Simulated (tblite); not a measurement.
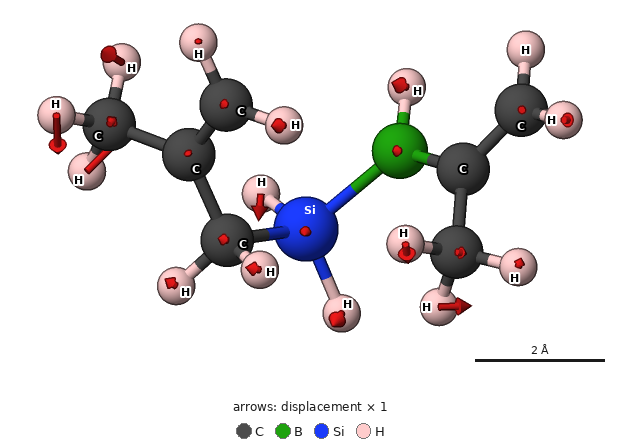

A relaxation of C7H15BSi. The starting structure is drawn; red arrows show the displacements, at their true length. The two geometries are superimposed by the best rigid fit.

Style: ball-and-stick. Shown at a tilt.

All numbers below come from GFN2-xTB geometry optimisation, gas phase in tblite 0.8.0. 

### Describe the change and its energy.

Over 123 geometry steps the energy falls by 6.80 kcal/mol. The largest move after the best rigid fit is that of an H atom, 1.15 Å. By element the largest moves are H 1.15 Å, C 0.21 Å, Si 0.18 Å, B 0.17 Å. Near-neighbour distances that change, for instance: C–Si 1.871 → 1.931 Å, C–H 1.117 → 1.089 Å, B–C 1.575 → 1.552 Å, C–C 1.521 → 1.505 Å. Among the angles between lasting bonds that change: B–Si–H 109.4° → 117.7°, B–Si–H 109.0° → 116.4°, H–Si–H 109.3° → 102.7°. Among other motions, groups turn about C–C by about 55°, C–C by about 25°.

Cost: the GFN2-xTB geometry optimisation behind this (24 atoms in its input) took 2.2 s on one thread of Arm Neoverse N1, with a peak memory of 0.18 GiB. The host was shared with other jobs.
